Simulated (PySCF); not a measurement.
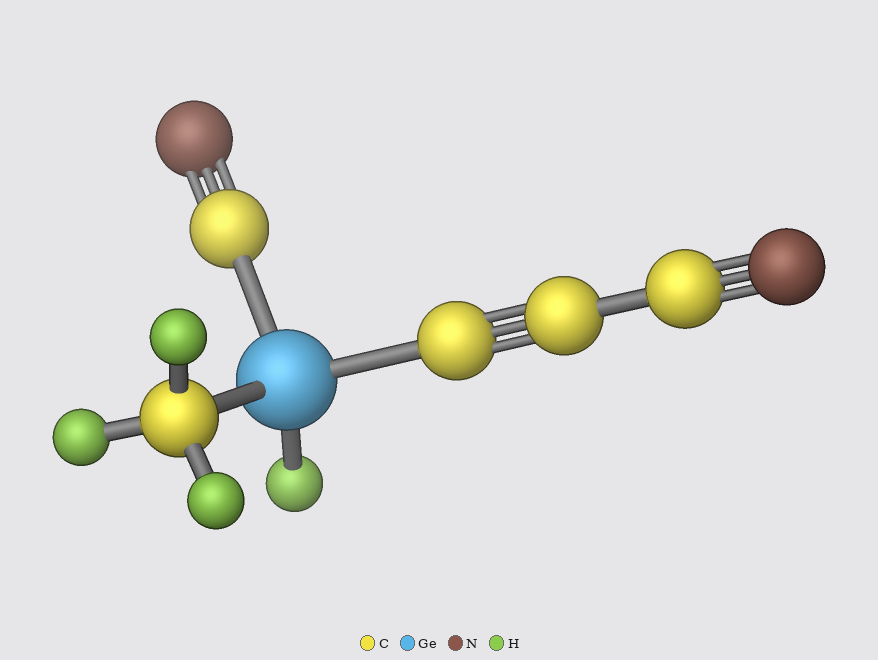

A ball-and-stick model of a molecule.

The computed structure is the end point of a GFN2-xTB optimisation. No frequency run is at hand to confirm it as a minimum.

Which formula does it have?

Answer. C5H4GeN2, 12 atoms: 5 carbon, 4 hydrogen, 1 germanium and 2 nitrogen.

What is the point group of this geometry?

Answer. C1.

Name some functional groups or characteristic bonds that it holds.

Answer. Among them: nitrile, alkyne.

Count the bonded pairs by element.

Answer. 3 C–Ge, 3 C–H, 2 C–N, 2 C–C, 1 Ge–H.

What is its SMILES?

Answer. [CH3][Ge@@H]([C]#N)[C]#CC#N

More results for the same structure follow; atom numbers are the same in all pictures, views and colours differ.

Dipole moment

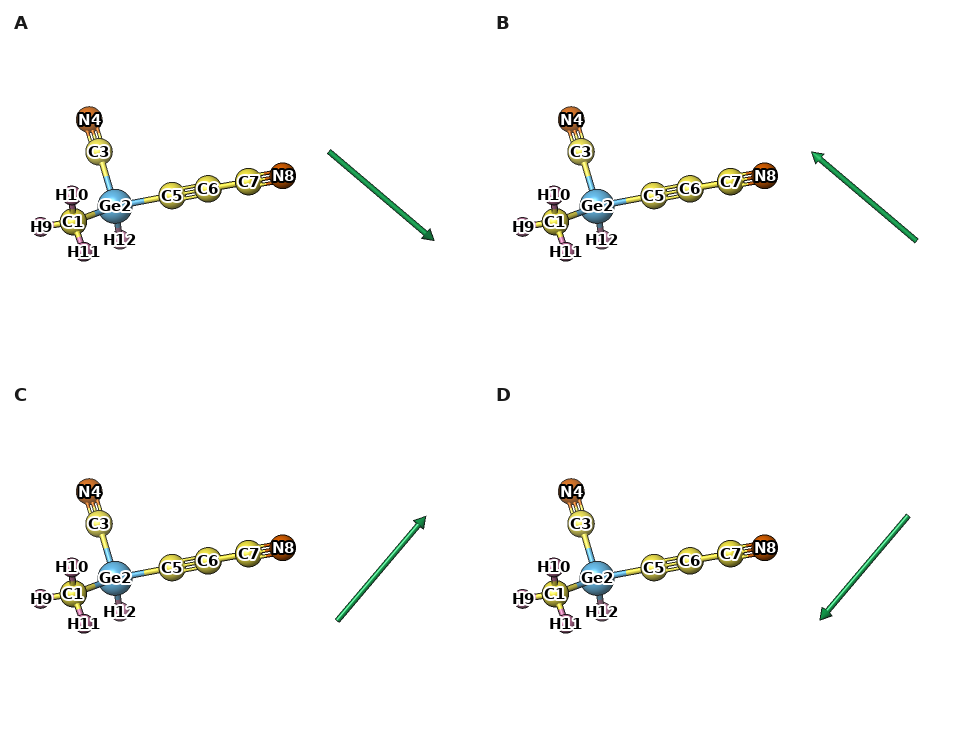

The same molecule four times, each with an arrow. No frequency run is at hand to confirm it as a minimum. Method: B3LYP/pcJ-1 (pcSseg-1 on Ge), gas phase (PySCF 2.14.0).

Which arrow points along the dipole moment, from the negative to the positive end?

Answer. D. The dipole moment is 5.33 D; it points from the side of N8 to the side of H9 (the outermost atoms at the two ends).

Spin–spin coupling

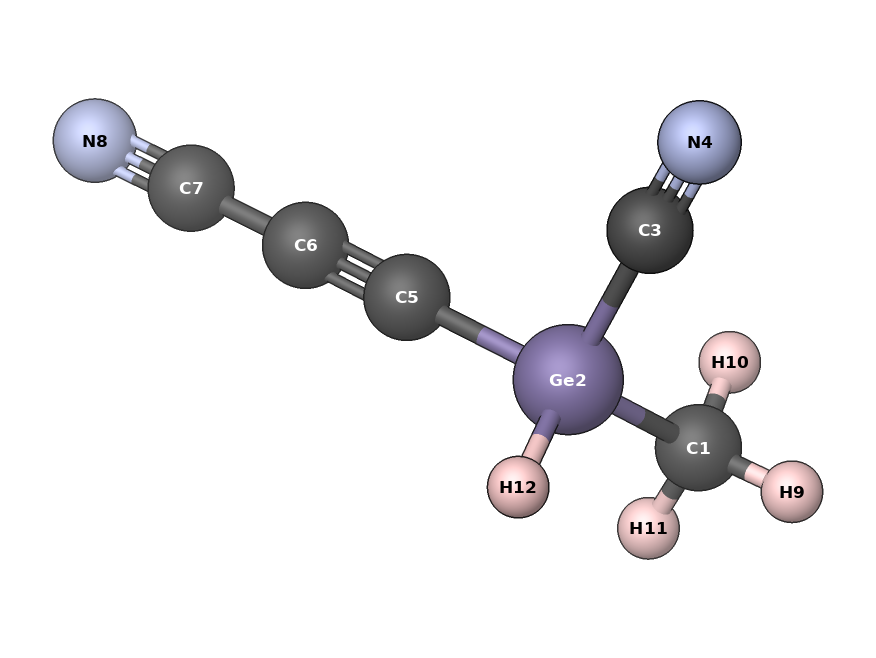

No frequency run is at hand to confirm it as a minimum. Level of theory: B3LYP/pcJ-1 (pcSseg-1 on Ge) indirect spin-spin coupling, non-relativistic, gas phase (PySCF 2.14.0). Isotopes: 13C, 1H, 15N.

Give the spin–spin coupling constants of these pairs, with the number of bonds between them: C3/N4, C7/N8, C6/N8, N4/H12, C5/N8.

```
   pair  bonds apart  J (Hz)
 C3, N4            1   −14.2
 C7, N8            1   −25.1
 C6, N8            2     5.2
N4, H12            3    −1.0
 C5, N8            3   −11.3
```

Quadrupole coupling

No frequency run is at hand to confirm it as a minimum. Electric field gradients from the ground-state density, B3LYP/pcJ-1 (pcSseg-1 on Ge) (PySCF 2.14.0), non-relativistic apart from any core potentials.

Give the largest field-gradient component, the quadrupole coupling constant and the asymmetry for 73Ge at Ge2 (Q = −196 mb), 14N at N4 (Q = 20.44 mb), 14N at N8 (Q = 20.44 mb), 2H at H9 (Q = 2.86 mb), 2H at H10 (Q = 2.86 mb), 2H at H11 (Q = 2.86 mb), 2H at H12 (Q = 2.86 mb).

| atom | V_zz (a.u.) | e²qQ/h (MHz) | η |
| --- | --- | --- | --- |
| Ge2 | −1.228 | 56.5 | 0.85 |
| N4 | −1.152 | −5.53 | 0.02 |
| N8 | −1.008 | −4.84 | 0.01 |
| H9 | 0.305 | 0.205 | 0.01 |
| H10 | 0.302 | 0.203 | 0.01 |
| H11 | 0.305 | 0.205 | 0.01 |
| H12 | 0.151 | 0.101 | 0.01 |

The geometry is semi-empirical. Around Ge such bond lengths and angles can be off by a tenth of an ångström or more and by several degrees, and values that hang on the shape move with them.

Run time: the PySCF run behind this (12 atoms in its input) took 2.3 min (wall time) on one thread of Arm Neoverse N1, with a peak memory of 1.1 GiB. The host was shared with other jobs.
